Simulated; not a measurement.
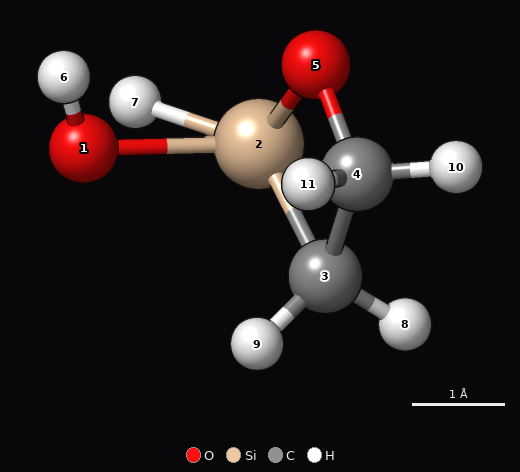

**Figure 1.** The input geometry (ball-and-stick view, seen at a tilt; atoms are numbered from 1 in the order of the input).

Run report: C2H6O2Si, molecular dynamics (part 1 of 3)

C2H6O2Si, computed with RKS PBE-D4/def2-SVP.

It belongs to a series of runs on one base structure; here: dynamics from the highest image of the converged band. Figures and captions count atoms from 1; the log counts them from 0 in places.

The input:
```yaml
crystal:
  periodic: [false, false, false]
  atoms:
    - { symbol: O, position_ang: [-1.513259, 1.200626, 1.076493] }
    - { symbol: Si, position_ang: [-0.587572, 0.816679, -0.596141] }
    - { symbol: C, position_ang: [-0.179336, -1.055641, -0.546857] }
    - { symbol: C, position_ang: [1.226989, -0.558931, -0.124749] }
    - { symbol: O, position_ang: [1.081422, 0.886487, -0.180158] }
    - { symbol: H, position_ang: [-0.896552, 1.736618, 1.625623] }
    - { symbol: H, position_ang: [-1.667569, 1.903605, -0.040662] }
    - { symbol: H, position_ang: [-0.209137, -1.604264, -1.508128] }
    - { symbol: H, position_ang: [-0.73731, -1.62577, 0.221741] }
    - { symbol: H, position_ang: [2.039462, -0.882816, -0.811427] }
    - { symbol: H, position_ang: [1.508262, -0.873693, 0.905064] }
basis:
  gaussian: { orbitals: def2-SVP }
hamiltonian:
  xc: pbe
  dispersion: d4
md:
  timestep: 0.5
  n_steps: 200
  ensemble: nve
  temperature: 100.0
  initial_velocities: maxwell_boltzmann
  seed: 5487
```

Hardware: 2 threads of Arm Neoverse V1, 24 GiB of memory available, shared host.

Launched with:
```bash
dft run input.yaml --threads 2 --pin off --max-ram 3072MiB --backend cpu --events-out ev --progress --plain --runs-dir out
```

Output:
```
Engine: dft, aarch64-unknown-linux-gnu
Functional definition: PBE
  parameter kappa = 0.804
  parameter beta = 0.06672455060314922
  exchange = pbe_x(kappa = kappa, mu = beta*pi^2/3)
  correlation = pbe_c(beta = beta)
1146 factors; their error is unknown
mean field evaluation 1: about -14110.5095 eV, gradient 7.8e1 eV
mean field evaluation 2: about -14056.4240 eV, gradient 1.7e2 eV
mean field evaluation 4: about -14122.4524 eV, gradient 2.1e1 eV
mean field evaluation 8: about -14123.6167 eV, gradient 1.3e-1 eV
mean field evaluation 16: about -14123.5479 eV, gradient 1.9e-3 eV
mean field -14123.54792311 eV, -519.0308128895 hartree, gradient 2.5e-5 eV, S^2 0.000000; 0 other end points of the search recorded, 0 dependent functions left out
the calculation of the forces begins
reference -14123.54795642 eV, -519.0308141140 hartree; 24, 24 occupied and 80, 80 virtual orbitals, 1146 factors
md step     0: t =     0.00 fs  T =   100.0 K  F+E_penalty+E_count = -14123.76392843 eV  E_kin = 0.116334 eV  conserved = -14123.64759444 eV  (29 SCF iters)
these checks for a lower state are left out or cut short: starts, cluster_reference, orbital_swaps, neighbouring_geometries, increment
1146 factors; their error is unknown
mean field -14123.54546366 eV, -519.0307225067 hartree, gradient 8.6e-6 eV, S^2 0.000000; 0 other end points of the search recorded, 0 dependent functions left out
the calculation of the forces begins
reference -14123.54549696 eV, -519.0307237302 hartree; 24, 24 occupied and 80, 80 virtual orbitals, 1146 factors
md step     1: t =     0.50 fs  T =    97.9 K  F+E_penalty+E_count = -14123.76147137 eV  E_kin = 0.113907 eV  conserved = -14123.64756456 eV  (35 SCF iters)
[... from here on the SCF iterations and repeated set-up lines of each step are left out, up to the last step ...]
md step     2: t =     1.00 fs  T =    92.2 K  F+E_penalty+E_count = -14123.75474540 eV  E_kin = 0.107285 eV  conserved = -14123.64746080 eV  (34 SCF iters)
md step     3: t =     1.50 fs  T =    84.3 K  F+E_penalty+E_count = -14123.74540902 eV  E_kin = 0.098096 eV  conserved = -14123.64731347 eV  (34 SCF iters)
md step     4: t =     2.00 fs  T =    76.2 K  F+E_penalty+E_count = -14123.73578311 eV  E_kin = 0.088611 eV  conserved = -14123.64717242 eV  (33 SCF iters)
md step     5: t =     2.50 fs  T =    69.6 K  F+E_penalty+E_count = -14123.72807653 eV  E_kin = 0.080989 eV  conserved = -14123.64708758 eV  (34 SCF iters)
md step     6: t =     3.00 fs  T =    65.8 K  F+E_penalty+E_count = -14123.72361936 eV  E_kin = 0.076533 eV  conserved = -14123.64708602 eV  (34 SCF iters)
md step     7: t =     3.50 fs  T =    64.7 K  F+E_penalty+E_count = -14123.72244761 eV  E_kin = 0.075288 eV  conserved = -14123.64715927 eV  (34 SCF iters)
md step     8: t =     4.00 fs  T =    65.5 K  F+E_penalty+E_count = -14123.72343030 eV  E_kin = 0.076162 eV  conserved = -14123.64726860 eV  (34 SCF iters)
md step     9: t =     4.50 fs  T =    66.6 K  F+E_penalty+E_count = -14123.72485832 eV  E_kin = 0.077494 eV  conserved = -14123.64736479 eV  (35 SCF iters)
md step    10: t =     5.00 fs  T =    66.9 K  F+E_penalty+E_count = -14123.72520072 eV  E_kin = 0.077790 eV  conserved = -14123.64741065 eV  (36 SCF iters)
md step    11: t =     5.50 fs  T =    65.6 K  F+E_penalty+E_count = -14123.72369936 eV  E_kin = 0.076308 eV  conserved = -14123.64739098 eV  (35 SCF iters)
md step    12: t =     6.00 fs  T =    63.0 K  F+E_penalty+E_count = -14123.72061804 eV  E_kin = 0.073304 eV  conserved = -14123.64731401 eV  (34 SCF iters)
md step    13: t =     6.50 fs  T =    60.1 K  F+E_penalty+E_count = -14123.71712877 eV  E_kin = 0.069926 eV  conserved = -14123.64720319 eV  (35 SCF iters)
md step    14: t =     7.00 fs  T =    58.3 K  F+E_penalty+E_count = -14123.71494890 eV  E_kin = 0.067860 eV  conserved = -14123.64708869 eV  (34 SCF iters)
md step    15: t =     7.50 fs  T =    59.2 K  F+E_penalty+E_count = -14123.71587369 eV  E_kin = 0.068877 eV  conserved = -14123.64699694 eV  (34 SCF iters)
md step    16: t =     8.00 fs  T =    64.0 K  F+E_penalty+E_count = -14123.72134600 eV  E_kin = 0.074398 eV  conserved = -14123.64694766 eV  (34 SCF iters)
md step    17: t =     8.50 fs  T =    73.2 K  F+E_penalty+E_count = -14123.73214786 eV  E_kin = 0.085200 eV  conserved = -14123.64694833 eV  (31 SCF iters)
md step    18: t =     9.00 fs  T =    87.1 K  F+E_penalty+E_count = -14123.74827753 eV  E_kin = 0.101283 eV  conserved = -14123.64699434 eV  (32 SCF iters)
md step    19: t =     9.50 fs  T =   104.8 K  F+E_penalty+E_count = -14123.76902461 eV  E_kin = 0.121955 eV  conserved = -14123.64707007 eV  (33 SCF iters)
md step    20: t =    10.00 fs  T =   125.6 K  F+E_penalty+E_count = -14123.79322568 eV  E_kin = 0.146073 eV  conserved = -14123.64715220 eV  (33 SCF iters)
md step    21: t =    10.50 fs  T =   148.2 K  F+E_penalty+E_count = -14123.81964248 eV  E_kin = 0.172427 eV  conserved = -14123.64721589 eV  (33 SCF iters)
md step    22: t =    11.00 fs  T =   172.0 K  F+E_penalty+E_count = -14123.84736267 eV  E_kin = 0.200118 eV  conserved = -14123.64724433 eV  (33 SCF iters)
md step    23: t =    11.50 fs  T =   196.7 K  F+E_penalty+E_count = -14123.87607942 eV  E_kin = 0.228841 eV  conserved = -14123.64723809 eV  (31 SCF iters)
md step    24: t =    12.00 fs  T =   222.5 K  F+E_penalty+E_count = -14123.90609320 eV  E_kin = 0.258869 eV  conserved = -14123.64722441 eV  (31 SCF iters)
md step    25: t =    12.50 fs  T =   249.8 K  F+E_penalty+E_count = -14123.93791556 eV  E_kin = 0.290660 eV  conserved = -14123.64725565 eV  (31 SCF iters)
md step    26: t =    13.00 fs  T =   278.6 K  F+E_penalty+E_count = -14123.97151269 eV  E_kin = 0.324123 eV  conserved = -14123.64738981 eV  (30 SCF iters)
md step    27: t =    13.50 fs  T =   307.6 K  F+E_penalty+E_count = -14124.00550188 eV  E_kin = 0.357856 eV  conserved = -14123.64764585 eV  (31 SCF iters)
md step    28: t =    14.00 fs  T =   334.4 K  F+E_penalty+E_count = -14124.03696185 eV  E_kin = 0.389023 eV  conserved = -14123.64793894 eV  (30 SCF iters)
md step    29: t =    14.50 fs  T =   356.4 K  F+E_penalty+E_count = -14124.06268173 eV  E_kin = 0.414618 eV  conserved = -14123.64806397 eV  (30 SCF iters)
md step    30: t =    15.00 fs  T =   373.1 K  F+E_penalty+E_count = -14124.08187189 eV  E_kin = 0.434030 eV  conserved = -14123.64784167 eV  (31 SCF iters, 3 dispersion substeps)
md step    31: t =    15.50 fs  T =   387.7 K  F+E_penalty+E_count = -14124.09839373 eV  E_kin = 0.451021 eV  conserved = -14123.64737243 eV  (31 SCF iters, 3 dispersion substeps)
md step    32: t =    16.00 fs  T =   406.1 K  F+E_penalty+E_count = -14124.11941843 eV  E_kin = 0.472406 eV  conserved = -14123.64701201 eV  (31 SCF iters, 3 dispersion substeps)
md step    33: t =    16.50 fs  T =   432.4 K  F+E_penalty+E_count = -14124.15016196 eV  E_kin = 0.503023 eV  conserved = -14123.64713877 eV  (31 SCF iters, 3 dispersion substeps)
md step    34: t =    17.00 fs  T =   465.0 K  F+E_penalty+E_count = -14124.18867289 eV  E_kin = 0.540916 eV  conserved = -14123.64775703 eV  (31 SCF iters, 3 dispersion substeps)
md step    35: t =    17.50 fs  T =   496.4 K  F+E_penalty+E_count = -14124.22596946 eV  E_kin = 0.577504 eV  conserved = -14123.64846537 eV  (31 SCF iters, 3 dispersion substeps)
md step    36: t =    18.00 fs  T =   518.3 K  F+E_penalty+E_count = -14124.25180886 eV  E_kin = 0.602972 eV  conserved = -14123.64883728 eV  (32 SCF iters, 3 dispersion substeps)
md step    37: t =    18.50 fs  T =   526.2 K  F+E_penalty+E_count = -14124.26088032 eV  E_kin = 0.612143 eV  conserved = -14123.64873745 eV  (30 SCF iters, 3 dispersion substeps)
md step    38: t =    19.00 fs  T =   521.5 K  F+E_penalty+E_count = -14124.25493150 eV  E_kin = 0.606626 eV  conserved = -14123.64830538 eV  (31 SCF iters, 3 dispersion substeps)
md step    39: t =    19.50 fs  T =   509.8 K  F+E_penalty+E_count = -14124.24084137 eV  E_kin = 0.593071 eV  conserved = -14123.64777024 eV  (31 SCF iters, 3 dispersion substeps)
md step    40: t =    20.00 fs  T =   498.5 K  F+E_penalty+E_count = -14124.22719002 eV  E_kin = 0.579875 eV  conserved = -14123.64731468 eV  (31 SCF iters, 3 dispersion substeps)
md step    41: t =    20.50 fs  T =   493.7 K  F+E_penalty+E_count = -14124.22138488 eV  E_kin = 0.574347 eV  conserved = -14123.64703798 eV  (32 SCF iters, 3 dispersion substeps)
md step    42: t =    21.00 fs  T =   499.5 K  F+E_penalty+E_count = -14124.22800736 eV  E_kin = 0.581032 eV  conserved = -14123.64697508 eV  (31 SCF iters, 3 dispersion substeps)
md step    43: t =    21.50 fs  T =   516.7 K  F+E_penalty+E_count = -14124.24817079 eV  E_kin = 0.601044 eV  conserved = -14123.64712630 eV  (31 SCF iters, 3 dispersion substeps)
md step    44: t =    22.00 fs  T =   543.3 K  F+E_penalty+E_count = -14124.27947317 eV  E_kin = 0.631999 eV  conserved = -14123.64747465 eV  (31 SCF iters, 3 dispersion substeps)
md step    45: t =    22.50 fs  T =   574.5 K  F+E_penalty+E_count = -14124.31629464 eV  E_kin = 0.668314 eV  conserved = -14123.64798043 eV  (32 SCF iters, 3 dispersion substeps)
md step    46: t =    23.00 fs  T =   603.4 K  F+E_penalty+E_count = -14124.35052489 eV  E_kin = 0.701975 eV  conserved = -14123.64855032 eV  (31 SCF iters, 3 dispersion substeps)
md step    47: t =    23.50 fs  T =   622.5 K  F+E_penalty+E_count = -14124.37317432 eV  E_kin = 0.724181 eV  conserved = -14123.64899331 eV  (32 SCF iters, 3 dispersion substeps)
md step    48: t =    24.00 fs  T =   626.1 K  F+E_penalty+E_count = -14124.37744146 eV  E_kin = 0.728418 eV  conserved = -14123.64902307 eV  (32 SCF iters, 3 dispersion substeps)
md step    49: t =    24.50 fs  T =   614.3 K  F+E_penalty+E_count = -14124.36300328 eV  E_kin = 0.714589 eV  conserved = -14123.64841397 eV  (32 SCF iters, 3 dispersion substeps)
md step    50: t =    25.00 fs  T =   594.6 K  F+E_penalty+E_count = -14124.33904205 eV  E_kin = 0.691719 eV  conserved = -14123.64732297 eV  (31 SCF iters, 3 dispersion substeps)
md step    51: t =    25.50 fs  T =   580.3 K  F+E_penalty+E_count = -14124.32149871 eV  E_kin = 0.675060 eV  conserved = -14123.64643854 eV  (31 SCF iters, 3 dispersion substeps)
md step    52: t =    26.00 fs  T =   581.5 K  F+E_penalty+E_count = -14124.32299879 eV  E_kin = 0.676509 eV  conserved = -14123.64648975 eV  (31 SCF iters, 3 dispersion substeps)
md step    53: t =    26.50 fs  T =   597.6 K  F+E_penalty+E_count = -14124.34263389 eV  E_kin = 0.695169 eV  conserved = -14123.64746452 eV  (31 SCF iters, 3 dispersion substeps)
md step    54: t =    27.00 fs  T =   616.8 K  F+E_penalty+E_count = -14124.36616717 eV  E_kin = 0.717571 eV  conserved = -14123.64859661 eV  (32 SCF iters, 3 dispersion substeps)
md step    55: t =    27.50 fs  T =   625.5 K  F+E_penalty+E_count = -14124.37682748 eV  E_kin = 0.727670 eV  conserved = -14123.64915724 eV  (32 SCF iters, 3 dispersion substeps)
md step    56: t =    28.00 fs  T =   616.3 K  F+E_penalty+E_count = -14124.36599348 eV  E_kin = 0.717007 eV  conserved = -14123.64898653 eV  (32 SCF iters, 3 dispersion substeps)
md step    57: t =    28.50 fs  T =   591.1 K  F+E_penalty+E_count = -14124.33601465 eV  E_kin = 0.687661 eV  conserved = -14123.64835401 eV  (31 SCF iters, 3 dispersion substeps)
md step    58: t =    29.00 fs  T =   557.8 K  F+E_penalty+E_count = -14124.29654523 eV  E_kin = 0.648936 eV  conserved = -14123.64760972 eV  (32 SCF iters, 3 dispersion substeps)
md step    59: t =    29.50 fs  T =   526.3 K  F+E_penalty+E_count = -14124.25927239 eV  E_kin = 0.612275 eV  conserved = -14123.64699735 eV  (32 SCF iters, 3 dispersion substeps)
md step    60: t =    30.00 fs  T =   504.9 K  F+E_penalty+E_count = -14124.23398692 eV  E_kin = 0.587346 eV  conserved = -14123.64664063 eV  (32 SCF iters, 3 dispersion substeps)
md step    61: t =    30.50 fs  T =   498.4 K  F+E_penalty+E_count = -14124.22644393 eV  E_kin = 0.579854 eV  conserved = -14123.64659028 eV  (32 SCF iters, 3 dispersion substeps)
md step    62: t =    31.00 fs  T =   507.7 K  F+E_penalty+E_count = -14124.23743651 eV  E_kin = 0.590577 eV  conserved = -14123.64685958 eV  (31 SCF iters, 3 dispersion substeps)
md step    63: t =    31.50 fs  T =   528.8 K  F+E_penalty+E_count = -14124.26258278 eV  E_kin = 0.615157 eV  conserved = -14123.64742620 eV  (32 SCF iters, 3 dispersion substeps)
md step    64: t =    32.00 fs  T =   554.1 K  F+E_penalty+E_count = -14124.29281480 eV  E_kin = 0.644619 eV  conserved = -14123.64819618 eV  (32 SCF iters, 3 dispersion substeps)
md step    65: t =    32.50 fs  T =   573.5 K  F+E_penalty+E_count = -14124.31608609 eV  E_kin = 0.667137 eV  conserved = -14123.64894933 eV  (32 SCF iters, 3 dispersion substeps)
md step    66: t =    33.00 fs  T =   577.4 K  F+E_penalty+E_count = -14124.32103068 eV  E_kin = 0.671709 eV  conserved = -14123.64932188 eV  (31 SCF iters, 3 dispersion substeps)
md step    67: t =    33.50 fs  T =   561.9 K  F+E_penalty+E_count = -14124.30258195 eV  E_kin = 0.653634 eV  conserved = -14123.64894778 eV  (32 SCF iters, 3 dispersion substeps)
md step    68: t =    34.00 fs  T =   532.4 K  F+E_penalty+E_count = -14124.26715955 eV  E_kin = 0.619340 eV  conserved = -14123.64781981 eV  (32 SCF iters, 3 dispersion substeps)
md step    69: t =    34.50 fs  T =   503.3 K  F+E_penalty+E_count = -14124.23214831 eV  E_kin = 0.585564 eV  conserved = -14123.64658413 eV  (32 SCF iters, 3 dispersion substeps)
md step    70: t =    35.00 fs  T =   489.8 K  F+E_penalty+E_count = -14124.21603237 eV  E_kin = 0.569859 eV  conserved = -14123.64617339 eV  (32 SCF iters, 3 dispersion substeps)
md step    71: t =    35.50 fs  T =   496.9 K  F+E_penalty+E_count = -14124.22496360 eV  E_kin = 0.578087 eV  conserved = -14123.64687667 eV  (32 SCF iters, 3 dispersion substeps)
md step    72: t =    36.00 fs  T =   516.2 K  F+E_penalty+E_count = -14124.24861161 eV  E_kin = 0.600572 eV  conserved = -14123.64803937 eV  (33 SCF iters, 3 dispersion substeps)
md step    73: t =    36.50 fs  T =   533.4 K  F+E_penalty+E_count = -14124.26937196 eV  E_kin = 0.620550 eV  conserved = -14123.64882221 eV  (33 SCF iters, 3 dispersion substeps)
md step    74: t =    37.00 fs  T =   537.9 K  F+E_penalty+E_count = -14124.27469517 eV  E_kin = 0.625777 eV  conserved = -14123.64891831 eV  (33 SCF iters, 3 dispersion substeps)
md step    75: t =    37.50 fs  T =   527.5 K  F+E_penalty+E_count = -14124.26223057 eV  E_kin = 0.613714 eV  conserved = -14123.64851656 eV  (33 SCF iters, 3 dispersion substeps)
md step    76: t =    38.00 fs  T =   506.8 K  F+E_penalty+E_count = -14124.23755030 eV  E_kin = 0.589616 eV  conserved = -14123.64793386 eV  (33 SCF iters, 3 dispersion substeps)
md step    77: t =    38.50 fs  T =   483.2 K  F+E_penalty+E_count = -14124.20947600 eV  E_kin = 0.562080 eV  conserved = -14123.64739638 eV  (31 SCF iters, 3 dispersion substeps)
md step    78: t =    39.00 fs  T =   463.7 K  F+E_penalty+E_count = -14124.18643684 eV  E_kin = 0.539418 eV  conserved = -14123.64701886 eV  (33 SCF iters, 3 dispersion substeps)
md step    79: t =    39.50 fs  T =   453.5 K  F+E_penalty+E_count = -14124.17444562 eV  E_kin = 0.527588 eV  conserved = -14123.64685778 eV  (33 SCF iters, 3 dispersion substeps)
md step    80: t =    40.00 fs  T =   454.8 K  F+E_penalty+E_count = -14124.17605342 eV  E_kin = 0.529104 eV  conserved = -14123.64694967 eV  (33 SCF iters, 3 dispersion substeps)
md step    81: t =    40.50 fs  T =   466.3 K  F+E_penalty+E_count = -14124.18974823 eV  E_kin = 0.542438 eV  conserved = -14123.64730995 eV  (31 SCF iters, 3 dispersion substeps)
md step    82: t =    41.00 fs  T =   483.0 K  F+E_penalty+E_count = -14124.20982374 eV  E_kin = 0.561931 eV  conserved = -14123.64789309 eV  (32 SCF iters, 3 dispersion substeps)
md step    83: t =    41.50 fs  T =   497.5 K  F+E_penalty+E_count = -14124.22730864 eV  E_kin = 0.578777 eV  conserved = -14123.64853135 eV  (33 SCF iters, 3 dispersion substeps)
md step    84: t =    42.00 fs  T =   501.9 K  F+E_penalty+E_count = -14124.23280207 eV  E_kin = 0.583897 eV  conserved = -14123.64890516 eV  (33 SCF iters, 3 dispersion substeps)
md step    85: t =    42.50 fs  T =   492.3 K  F+E_penalty+E_count = -14124.22141733 eV  E_kin = 0.572753 eV  conserved = -14123.64866418 eV  (33 SCF iters, 3 dispersion substeps)
md step    86: t =    43.00 fs  T =   472.8 K  F+E_penalty+E_count = -14124.19774997 eV  E_kin = 0.549986 eV  conserved = -14123.64776399 eV  (33 SCF iters, 3 dispersion substeps)
md step    87: t =    43.50 fs  T =   454.9 K  F+E_penalty+E_count = -14124.17591383 eV  E_kin = 0.529151 eV  conserved = -14123.64676237 eV  (33 SCF iters, 3 dispersion substeps)
md step    88: t =    44.00 fs  T =   450.8 K  F+E_penalty+E_count = -14124.17095514 eV  E_kin = 0.524456 eV  conserved = -14123.64649927 eV  (33 SCF iters, 3 dispersion substeps)
md step    89: t =    44.50 fs  T =   463.8 K  F+E_penalty+E_count = -14124.18676449 eV  E_kin = 0.539543 eV  conserved = -14123.64722177 eV  (33 SCF iters, 3 dispersion substeps)
md step    90: t =    45.00 fs  T =   485.1 K  F+E_penalty+E_count = -14124.21260231 eV  E_kin = 0.564316 eV  conserved = -14123.64828648 eV  (33 SCF iters, 3 dispersion substeps)
md step    91: t =    45.50 fs  T =   501.4 K  F+E_penalty+E_count = -14124.23222565 eV  E_kin = 0.583331 eV  conserved = -14123.64889432 eV  (33 SCF iters, 3 dispersion substeps)
md step    92: t =    46.00 fs  T =   504.5 K  F+E_penalty+E_count = -14124.23564586 eV  E_kin = 0.586847 eV  conserved = -14123.64879861 eV  (33 SCF iters, 3 dispersion substeps)
md step    93: t =    46.50 fs  T =   494.3 K  F+E_penalty+E_count = -14124.22335172 eV  E_kin = 0.575094 eV  conserved = -14123.64825735 eV  (33 SCF iters, 3 dispersion substeps)
md step    94: t =    47.00 fs  T =   477.4 K  F+E_penalty+E_count = -14124.20298243 eV  E_kin = 0.555347 eV  conserved = -14123.64763497 eV  (33 SCF iters, 3 dispersion substeps)
md step    95: t =    47.50 fs  T =   461.4 K  F+E_penalty+E_count = -14124.18391796 eV  E_kin = 0.536754 eV  conserved = -14123.64716388 eV  (33 SCF iters, 3 dispersion substeps)
md step    96: t =    48.00 fs  T =   452.7 K  F+E_penalty+E_count = -14124.17352321 eV  E_kin = 0.526596 eV  conserved = -14123.64692758 eV  (31 SCF iters, 3 dispersion substeps)
md step    97: t =    48.50 fs  T =   454.4 K  F+E_penalty+E_count = -14124.17559107 eV  E_kin = 0.528659 eV  conserved = -14123.64693244 eV  (33 SCF iters, 3 dispersion substeps)
md step    98: t =    49.00 fs  T =   466.7 K  F+E_penalty+E_count = -14124.19006792 eV  E_kin = 0.542903 eV  conserved = -14123.64716541 eV  (32 SCF iters, 3 dispersion substeps)
md step    99: t =    49.50 fs  T =   486.2 K  F+E_penalty+E_count = -14124.21322732 eV  E_kin = 0.565622 eV  conserved = -14123.64760504 eV  (32 SCF iters, 3 dispersion substeps)
md step   100: t =    50.00 fs  T =   507.1 K  F+E_penalty+E_count = -14124.23811942 eV  E_kin = 0.589932 eV  conserved = -14123.64818697 eV  (32 SCF iters, 3 dispersion substeps)
md step   101: t =    50.50 fs  T =   521.8 K  F+E_penalty+E_count = -14124.25579324 eV  E_kin = 0.607048 eV  conserved = -14123.64874528 eV  (32 SCF iters, 3 dispersion substeps)
md step   102: t =    51.00 fs  T =   523.6 K  F+E_penalty+E_count = -14124.25807696 eV  E_kin = 0.609087 eV  conserved = -14123.64899033 eV  (32 SCF iters, 3 dispersion substeps)
md step   103: t =    51.50 fs  T =   510.1 K  F+E_penalty+E_count = -14124.24202551 eV  E_kin = 0.593394 eV  conserved = -14123.64863187 eV  (32 SCF iters, 3 dispersion substeps)
```

The PBE-D4/def2-SVP dynamics run behind this (11 atoms in its input) took 6.6 min of wall time on 2 threads of Arm Neoverse V1. The machine was shared, so the time is rough. The program was a development build.
